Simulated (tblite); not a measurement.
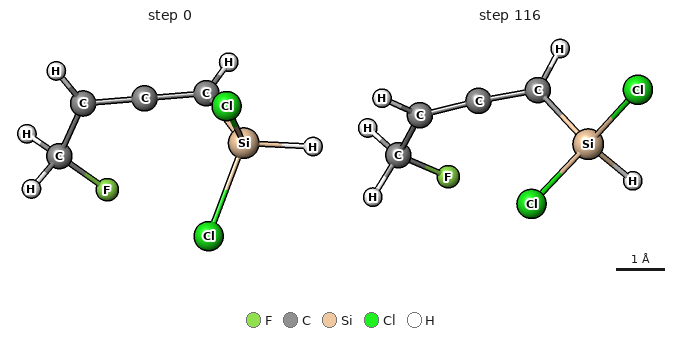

The structure of C₄H₅Cl₂FSi before (left) and after (right) a relaxation, at one scale.

The picture is a ball-and-stick view, seen at a tilt.

All numbers below come from GFN2-xTB geometry optimisation, gas phase (tblite 0.8.0). 

**Summarise the run.**

The energy falls by 10.2 kcal/mol in 116 geometry steps. A Cl atom moves most after the best rigid fit: 1.61 Å. Largest moves by element: Cl 1.61 Å, H 0.96 Å, F 0.53 Å, C 0.42 Å, Si 0.18 Å. Some distances before and after: Cl–Si 2.099 → 2.015 Å, C–Si 1.834 → 1.887 Å, C–H 1.046 → 1.082 Å, H–Si 1.479 → 1.456 Å. Among the angles between lasting bonds that change: C–C–H 127.5° → 114.6°, Si–C–H 127.7° → 117.6°, C–C–Si 114.0° → 123.3°. Among other motions, groups turn about C–Si by about 60°. The run took 1.7 s on 1 thread of Arm Neoverse N1, with other jobs on the host.
